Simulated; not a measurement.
# Nb₂CCl₂ MXene monolayer from above and from the side

Nb₂CCl₂ MXene monolayer; a = 3.292 Å in the plane. The picture shows the structure after relaxing cell and atoms with PBE with D3(BJ) dispersion.

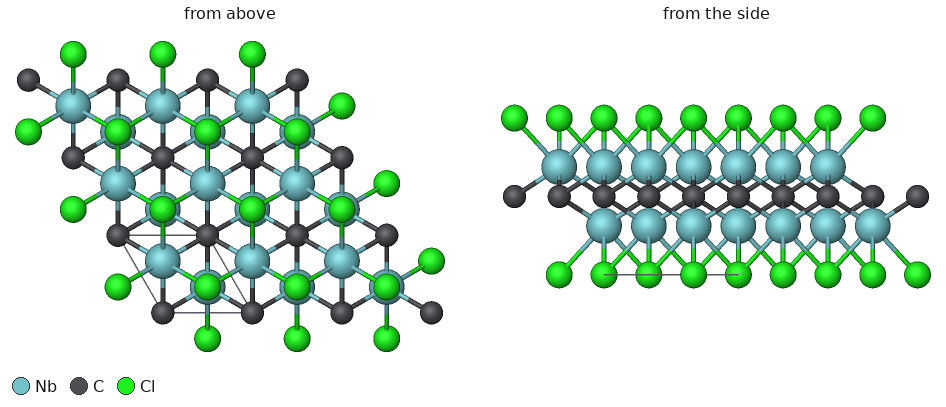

From bottom to top the planes hold Cl, Nb, C, Nb, Cl, and the layer measures 5.76 Å from the lowest to the highest nuclei. Around each Nb lie three C and three Cl, at the corners of a distorted octahedron, 2.19–2.62 Å away. Seen from above, the upper and lower neighbours of Nb show at different places, turned by about 60°, which tells the octahedron from a prism.

Run time: 1.8 min on 2 threads of Intel Xeon at 2.70GHz, shared host (cell relaxation, PBE-D3(BJ), Nb2CCl2, 5 atoms, k-mesh 12×12×1, cutoff 420 eV).
